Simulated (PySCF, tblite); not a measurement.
# C₃H₁₂AsNSi₂: geometry, infrared bands and NMR shifts

What infrared bands and NMR shifts should C₃H₁₂AsNSi₂ (`C=N[C@@H]([SiH3])[Si@H](C)[AsH2]`) show?

Computed with tblite 0.8.0 and PySCF 2.14.0, with density-fitted response routines of our own, on a single molecule in the gas phase. Atoms are numbered from 0 throughout.

## Step 1: The starting structure

19 atoms, charge 0, multiplicity 1; geometry from: force field or distance geometry start.

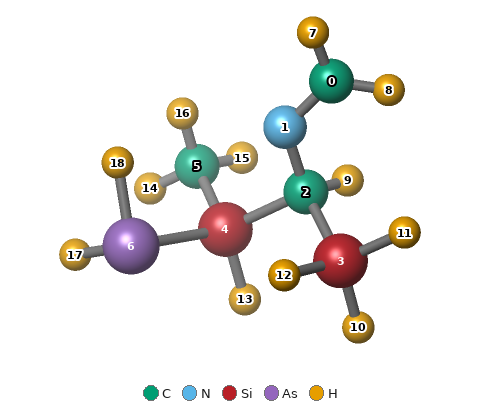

The starting geometry (carbon teal, nitrogen blue, silicon red, arsenic purple, hydrogen amber), atoms numbered; sticks join atoms by distance.

## Step 2: Optimising the geometry with GFN2-xTB

Job settings and geometry (Å):

```
{"job": {"kind": "relax", "xc": "GFN2-xTB", "basis": "xTB"}, "charge": 0, "multiplicity": 1}
C      2.223200     0.401400     1.530100
N      1.080100     0.054500     1.017600
C      0.746700     0.289700    -0.351700
Si     1.635100    -0.896600    -1.495900
Si    -1.108200     0.070700    -0.561800
C     -2.008600     1.383400     0.407900
As    -1.760600    -2.020700     0.183700
H      2.431800     0.201900     2.578300
H      2.969500     0.906900     0.930200
H      0.990400     1.335200    -0.636500
H      1.224800    -0.665600    -2.881200
H      3.082800    -0.702900    -1.362100
H      1.300600    -2.284700    -1.099000
H     -1.453300     0.212000    -1.993000
H     -3.101000     1.270900     0.277200
H     -1.697900     2.388800     0.064900
H     -1.748900     1.283400     1.488800
H     -3.269200    -1.611700     0.209200
H     -1.546900    -1.607400     1.686000
```

On the command line:

```console
> OMP_NUM_THREADS=1 python probes_run.py task.json out
```

One launch serves the whole session: the jobs run in the order shown.

Log:

```text
step      E/eV     max force
  0    -577.69625    2.885
  1    -577.81215    2.616
  2    -577.88520    0.521
  3    -577.91161    0.398
  4    -577.93598    0.411
  5    -577.94780    0.439
  6    -577.96491    0.293
  7    -577.97135    0.196
  8    -577.97669    0.231
  9    -577.98236    0.318
 10    -577.99107    0.386
 11    -578.00132    0.354
 12    -578.01137    0.253
 13    -578.01899    0.202
 14    -578.02549    0.240
 15    -578.03326    0.255
 16    -578.04221    0.244
 17    -578.05095    0.203
 18    -578.05825    0.162
 19    -578.06338    0.178
 20    -578.06771    0.163
 21    -578.07256    0.164
 22    -578.07783    0.165
 23    -578.08315    0.215
 24    -578.08799    0.184
 25    -578.09196    0.160
 26    -578.09483    0.158
 27    -578.09802    0.180
 28    -578.10088    0.158
 29    -578.10397    0.101
 30    -578.10601    0.112
 31    -578.10917    0.150
 32    -578.11215    0.141
 33    -578.11570    0.136
 34    -578.11951    0.140
 35    -578.12366    0.162
 36    -578.12797    0.148
 37    -578.13267    0.156
 38    -578.13762    0.180
 39    -578.14019    0.370
 40    -578.14605    0.200
 41    -578.14995    0.133
 42    -578.15742    0.188
 43    -578.16019    0.162
 44    -578.16337    0.128
 45    -578.16496    0.108
 46    -578.16717    0.128
 47    -578.16979    0.166
 48    -578.17259    0.144
 49    -578.17463    0.103
 50    -578.17624    0.108
 51    -578.17786    0.134
 52    -578.17960    0.175
 53    -578.18132    0.160
 54    -578.18309    0.108
 55    -578.18508    0.098
 56    -578.18636    0.090
 57    -578.18721    0.067
 58    -578.18796    0.075
 59    -578.18884    0.092
 60    -578.18996    0.092
 61    -578.19104    0.074
 62    -578.19175    0.055
 63    -578.19215    0.057
 64    -578.19245    0.046
 65    -578.19271    0.032
 66    -578.19290    0.032
 67    -578.19306    0.038
 68    -578.19326    0.044
 69    -578.19357    0.051
 70    -578.19408    0.068
 71    -578.19473    0.086
 72    -578.19538    0.077
 73    -578.19590    0.069
 74    -578.19633    0.053
 75    -578.19678    0.048
 76    -578.19730    0.075
 77    -578.19782    0.078
 78    -578.19831    0.067
 79    -578.19880    0.075
 80    -578.19930    0.067
 81    -578.19976    0.049
 82    -578.20012    0.046
 83    -578.20037    0.037
 84    -578.20058    0.026
 85    -578.20075    0.032
 86    -578.20091    0.036
 87    -578.20107    0.040
 88    -578.20126    0.038
 89    -578.20146    0.028
 90    -578.20163    0.026
 91    -578.20174    0.022
 92    -578.20183    0.023
 93    -578.20195    0.023
 94    -578.20217    0.029
 95    -578.20246    0.041
 96    -578.20270    0.033
 97    -578.20284    0.027
 98    -578.20293    0.026
 99    -578.20306    0.028
100    -578.20324    0.032
101    -578.20346    0.035
102    -578.20368    0.045
103    -578.20389    0.047
104    -578.20413    0.043
105    -578.20443    0.038
106    -578.20472    0.039
107    -578.20491    0.035
108    -578.20503    0.027
109    -578.20515    0.031
110    -578.20528    0.027
111    -578.20543    0.033
112    -578.20557    0.023
113    -578.20569    0.025
114    -578.20578    0.023
115    -578.20586    0.026
116    -578.20595    0.024
117    -578.20608    0.029
118    -578.20622    0.033
119    -578.20633    0.021
120    -578.20638    0.013
121    -578.20640    0.012
122    -578.20642    0.014
123    -578.20646    0.017
124    -578.20651    0.017
125    -578.20658    0.016
126    -578.20664    0.019
127    -578.20671    0.019
128    -578.20679    0.025
129    -578.20689    0.025
130    -578.20699    0.020
131    -578.20706    0.021
132    -578.20711    0.021
133    -578.20718    0.023
134    -578.20729    0.030
135    -578.20746    0.027
136    -578.20760    0.023
137    -578.20769    0.017
138    -578.20773    0.012
139    -578.20776    0.014
140    -578.20779    0.012
141    -578.20781    0.011
142    -578.20783    0.010
143    -578.20784    0.010
```

The steps of the relaxation: (not every step is listed)

```
step  energy from step 0 (eV)  largest force (eV/Å)
   0                   0.0000                2.8845
   1                  -0.1159                2.6157
   2                  -0.1890                0.5207
   3                  -0.2154                0.3983
   4                  -0.2397                0.4113
   5                  -0.2516                0.4390
   6                  -0.2687                0.2929
   7                  -0.2751                0.1963
   8                  -0.2804                0.2314
  21                  -0.3763                0.1640
  34                  -0.4233                0.1395
  47                  -0.4735                0.1660
  60                  -0.4937                0.0922
  73                  -0.4997                0.0694
  86                  -0.5047                0.0359
  99                  -0.5068                0.0282
 112                  -0.5093                0.0227
 125                  -0.5103                0.0163
 138                  -0.5115                0.0124
 139                  -0.5115                0.0145
 140                  -0.5115                0.0116
 141                  -0.5116                0.0112
 142                  -0.5116                0.0100
 143                  -0.5116                0.0100
```

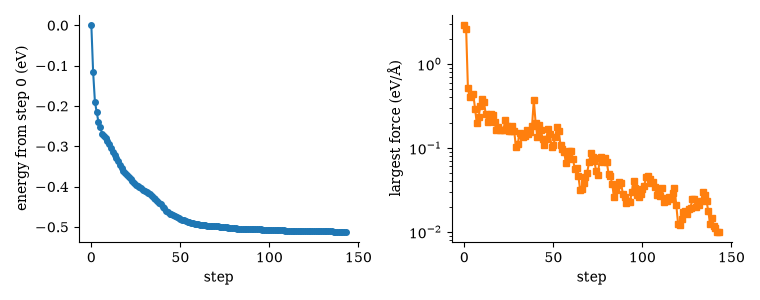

Energy and force, step by step.

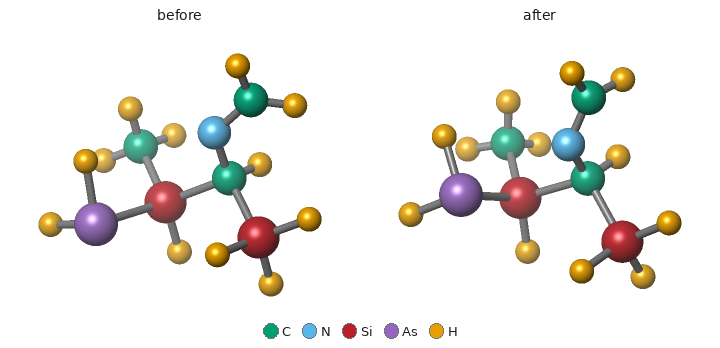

Before and after, at one scale.

Distances of close pairs at the start and the end, largest changes first:

```
   bond  before (Å)  after (Å)  change (Å)
As6–H18       1.573      1.497      -0.075
As6–H17       1.563      1.514      -0.050
 C2–Si4       1.880      1.929      +0.049
 Si4–C5       1.864      1.911      +0.047
  C0–N1       1.300      1.256      -0.044
 C2–Si3       1.872      1.909      +0.036
 C5–H16       1.116      1.088      -0.029
 C5–H15       1.107      1.086      -0.021
```

The final coordinates are the input of the step that follows.

## Step 3: Harmonic vibrations with GFN2-xTB

Job settings and geometry (Å):

```
{"job": {"kind": "ir", "xc": "GFN2-xTB", "basis": "xTB"}, "charge": 0, "multiplicity": 1}
C      1.816884     0.195284     1.674223
N      1.109526    -0.399429     0.823165
C      0.791372     0.185662    -0.429118
Si     1.666661    -0.851573    -1.771156
Si    -1.126276    -0.004000    -0.510770
C     -1.896522     1.572204     0.247744
As    -1.307578    -1.936687     0.758555
H      2.018981    -0.290220     2.617080
H      2.250437     1.187997     1.513876
H      1.127194     1.232550    -0.498101
H      1.354219    -0.246053    -3.067858
H      3.113346    -0.795816    -1.539215
H      1.191152    -2.233078    -1.697444
H     -1.561320    -0.052920    -1.923880
H     -2.973770     1.465031     0.340139
H     -1.702641     2.456466    -0.352367
H     -1.497209     1.750112     1.243627
H     -2.801913    -2.068388     0.556406
H     -1.582349    -1.157891     2.007632
```

Log:

```text
mode    cm-1     km/mol
  1      39.1      0.39
  2      83.6      1.33
  3      88.0      1.46
  4     117.2      2.16
  5     118.5      1.36
  6     125.8      0.91
  7     136.6      0.71
  8     167.5      1.80
  9     201.6      5.44
 10     254.3      7.10
 11     282.5     16.03
 12     369.3      6.54
 13     410.2     13.10
 14     507.5     38.24
 15     534.9     30.99
 16     572.3    174.65
 17     615.7     79.30
 18     647.3     33.43
 19     649.4     61.03
 20     668.7     20.41
 21     705.2     42.14
 22     732.3     71.09
 23     758.4    178.91
 24     778.0    369.57
 25     784.2    199.14
 26     811.2    186.83
 27     823.7     86.34
 28     841.7     71.65
 29     939.3     17.22
 30    1013.4    179.68
 31    1027.6     62.75
 32    1086.1     40.34
 33    1150.6     16.81
 34    1267.8     22.41
 35    1360.4      8.95
 36    1417.4      8.62
 37    1482.5      0.97
 38    1486.6      0.83
 39    1704.1     25.16
 40    1842.2    775.46
 41    1936.2    517.91
 42    2105.7    370.87
 43    2239.0    338.41
 44    2249.8    232.58
 45    2259.9    315.61
 46    2810.3     76.00
 47    2882.5    115.34
 48    3018.4     25.08
 49    3031.1     22.85
 50    3032.3     23.34
 51    3074.1     23.22
```

Which atoms move in the most intense modes:

```
cm⁻¹  km/mol                         atoms
 778   369.6  H11 36 %, H12 36 %, H10 12 %
 784   199.1  H11 51 %, H10 28 %, H12 13 %
1842   775.5                      H17 98 %
1936   517.9                      H18 98 %
2106   370.9                      H13 96 %
2239   338.4                      H11 96 %
2250   232.6                      H10 90 %
2260   315.6                      H12 90 %
```

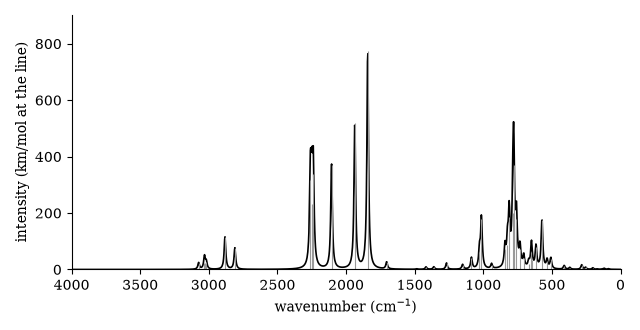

The infrared spectrum from these modes, unscaled. Lines are broadened to a width of 14 cm⁻¹ (Lorentzian).

## Step 4: Shielding tensors: PBE0/pcSseg-1

Settings changed since step 3:

```diff
@@ -1,2 +1,2 @@
-{"job": {"kind": "ir", "xc": "GFN2-xTB", "basis": "xTB"}, "charge": 0, "multiplicity": 1}
+{"job": {"kind": "nmr", "xc": "PBE0", "basis": "pcSseg-1"}, "charge": 0, "multiplicity": 1}
 C      1.816884     0.195284     1.674223
```

Level: GIAO PBE0/pcSseg-1 NMR shielding, non-relativistic, gas phase.

Log:

```text
coarse grid: 70480 points
cycle   1  E = -2990.0655927236  dE = -3.790e-01  |g| = 7.686e-01  |ddm| = 3.984e+00
cycle   2  E = -2990.0435230051  dE =  2.207e-02  |g| = 6.722e-01  |ddm| = 9.244e-01
cycle   3  E = -2990.1069903970  dE = -6.347e-02  |g| = 2.541e-01  |ddm| = 7.124e-01
cycle   4  E = -2990.1208074037  dE = -1.382e-02  |g| = 7.301e-02  |ddm| = 2.320e-01
cycle   5  E = -2990.1218399532  dE = -1.033e-03  |g| = 1.446e-02  |ddm| = 6.523e-02
cycle   6  E = -2990.1218992045  dE = -5.925e-05  |g| = 2.270e-03  |ddm| = 2.030e-02
cycle   7  E = -2990.1219006543  dE = -1.450e-06  |g| = 7.896e-04  |ddm| = 4.187e-03
final grid: 146008 points
cycle   8  E = -2990.1219230600  dE = -1.713e-08  |g| = 9.150e-04  |ddm| = 3.219e-03
cycle   9  E = -2990.1219228856  dE =  1.745e-07  |g| = 1.215e-03  |ddm| = 2.541e-03
cycle  10  E = -2990.1219232983  dE = -4.127e-07  |g| = 1.984e-04  |ddm| = 1.411e-03
cycle  11  E = -2990.1219233076  dE = -9.300e-09  |g| = 3.170e-05  |ddm| = 1.855e-04
cycle  12  E = -2990.1219233078  dE = -2.283e-10  |g| = 6.956e-06  |ddm| = 3.584e-05
converged SCF energy = -2990.1219233078

GIAO shielding tensors (ppm)
atom      isotropic    diamagn.    paramagn.     s11        s22        s33       span
  0 C       35.953     255.134    -219.180    -64.501     57.045    115.317    179.818
  1 N     -141.763     332.505    -474.268   -504.132   -172.925    251.768    755.900
  2 C      133.282     257.102    -123.819    110.672    118.543    170.632     59.960
  3 Si     414.637     879.990    -465.353    364.479    417.883    461.550     97.071
  4 Si     357.370     880.802    -523.433    313.546    366.410    392.153     78.607
  5 C      185.702     253.551     -67.849    176.362    183.450    197.295     20.932
  6 As    1975.298    2877.573    -902.275   1851.398   1977.977   2096.517    245.119
  7 H       24.715      30.912      -6.197     22.751     22.931     28.463      5.712
  8 H       24.092      31.966      -7.874     20.294     24.181     27.801      7.506
  9 H       28.571      35.034      -6.462     25.142     28.940     31.631      6.488
 10 H       27.678      29.182      -1.505     24.025     25.841     33.167      9.142
 11 H       28.044      28.830      -0.786     24.301     25.773     34.059      9.758
 12 H       27.436      28.871      -1.435     23.021     28.371     30.917      7.897
 13 H       26.724      30.006      -3.282     23.318     25.252     31.602      8.285
 14 H       31.328      29.465       1.864     26.303     29.103     38.578     12.276
 15 H       31.411      30.979       0.432     26.336     28.245     39.652     13.316
 16 H       31.560      32.691      -1.131     27.229     30.329     37.122      9.893
 17 H       30.117      29.445       0.672     23.079     23.741     43.532     20.452
 18 H       30.277      30.749      -0.472     22.869     25.735     42.228     19.359
```

It took 2 min on 1 thread of Intel Xeon at 2.50GHz, shared host; peak memory 1.1 GiB.

Shifts follow as δ = σ(reference) − σ, with reference shieldings (ppm) from runs at the same level and on the same kind of geometry: 1H TMS 31.72, 13C TMS 186.9, 29Si TMS 349.2, 15N NH3 267.7, 75As AsH3 1989. The references are single molecules in the gas phase, so shifts against H2O, NH3, PH3, H3PO4 or CFCl3 are not on the usual liquid scales and can be off by tens of ppm. Shifts against hydride references such as AlH4− lie on their own scale. Atoms listed in one row are averaged.

```
        atoms                                 environment  σ (ppm)  δ (ppm)
           C0                                  C=N carbon     36.0    151.0
           C2                 sp3 CH bonded to N and 2 Si    133.3     53.6
           C5                  methyl carbon bonded to Si    185.7      1.2
           H8                    hydrogen on a C=N carbon    24.09     7.63
           H7                    hydrogen on a C=N carbon    24.71     7.00
          H13     hydrogen on a silicon bonded to 2 C, As    26.72     4.99
H10, H11, H12           hydrogen on a silicon bonded to C    27.72     4.00
           H9  hydrogen on an sp3 CH bonded to N and 2 Si    28.57     3.15
     H17, H18         hydrogen on an arsenic bonded to Si    30.20     1.52
H14, H15, H16    hydrogen on a methyl carbon bonded to Si    31.43     0.28
           N1                              imine nitrogen   -141.8    409.5
          Si4                silicon bonded to 2 C, As, H    357.4     -8.2
          Si3                    silicon bonded to C, 3 H    414.6    -65.5
          As6                   arsenic bonded to Si, 2 H     1975       13
```

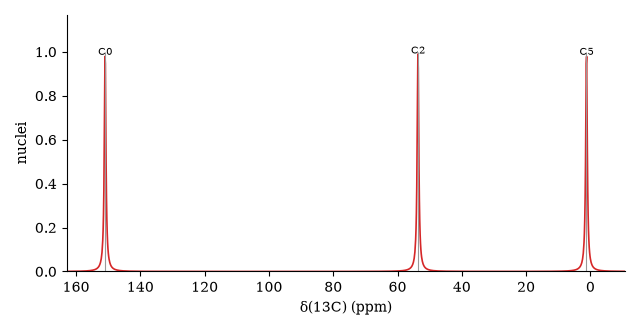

13C lines at the computed shifts, without couplings. Lines are broadened to a width of 0.60 ppm (Lorentzian).

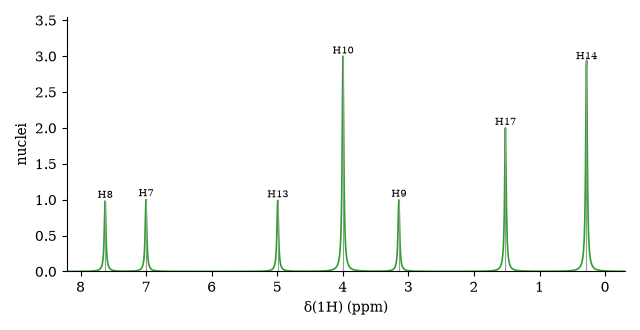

1H lines at the computed shifts, without couplings. Lines are broadened to a width of 0.03 ppm (Lorentzian).

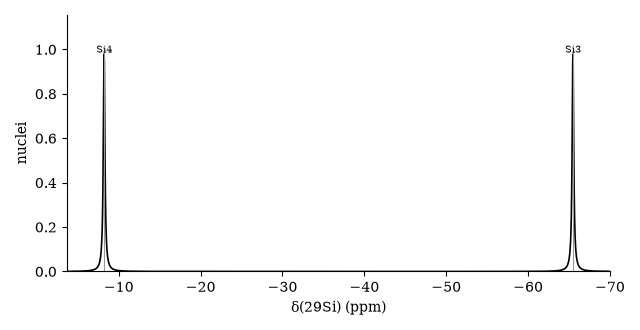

29Si lines at the computed shifts, without couplings. Lines are broadened to a width of 0.23 ppm (Lorentzian).

The run also stored atomic charges by several schemes (e):

```
atoms  Mulliken    IAO  Hirshfeld  ESP fit
   C0      0.01  -0.15      -0.01     0.04
   N1     -0.42  -0.24      -0.11    -0.30
   C2     -0.58  -0.53      -0.16    -0.28
  Si3      0.54   0.61       0.30     0.32
  Si4      0.75   0.70       0.29     0.58
   C5     -0.60  -0.70      -0.21    -0.76
  As6     -0.28  -0.01       0.03    -0.23
```

Hirshfeld charges:

C0 -0.01; N1 -0.11; C2 -0.16; Si3 0.30; Si4 0.29; C5 -0.21; As6 0.03; H7 0.05; H8 0.04; H9 0.03; H10 -0.08; H11 -0.08; H12 -0.07; H13 -0.08; H14 0.04; H15 0.04; H16 0.04; H17 -0.05; H18 -0.03

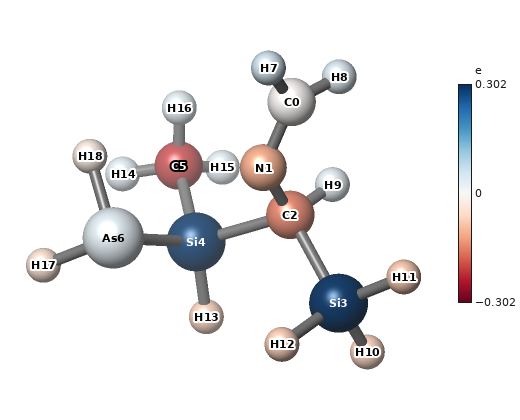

Hirshfeld charges, as colours on the atoms.

Mayer bond orders: C0–N1 1.93, N1–C2 0.94, C2–Si3 0.85, C2–Si4 0.79, Si4–C5 0.97, Si4–As6 0.98.

## Step 5: Outcome

| quantity | value |
| --- | --- |
| strongest single infrared mode (GFN2-xTB) | 1842 cm⁻¹, 775 km/mol |
| zero-point energy (GFN2-xTB) | 81.8 kcal/mol |
| 13C shifts against TMS (PBE0/pcSseg-1) | 151.0, 53.6, 1.2 ppm |
| 1H shifts against TMS (PBE0/pcSseg-1, means over atoms taken as alike) | 7.63, 7.00, 4.99, 4.00, 3.15, 1.52, 0.28 ppm |
| 15N shifts against NH3 (PBE0/pcSseg-1) | 409.5 ppm |
| 29Si shifts against TMS (PBE0/pcSseg-1) | -8.2, -65.5 ppm |
| 75As shifts against AsH3 (PBE0/pcSseg-1) | 13 ppm |

Relaxing lowered the energy by 0.512 eV in 143 steps; the close pair that moved most is As6–H18, from 1.573 to 1.497 Å. No mode is imaginary among the 51: a minimum at this level. The strongest single mode, at 1842 cm⁻¹, moves mainly H17. Unscaled tight-binding wavenumbers are off by several per cent, some by more. Its intensities can rank the bands wrongly. At PBE0/pcSseg-1: The largest span, 756 ppm, is at N1, where the paramagnetic term is -474 ppm. Spin-orbit coupling is left out, which matters for shieldings and couplings at and beside the heavy atoms.
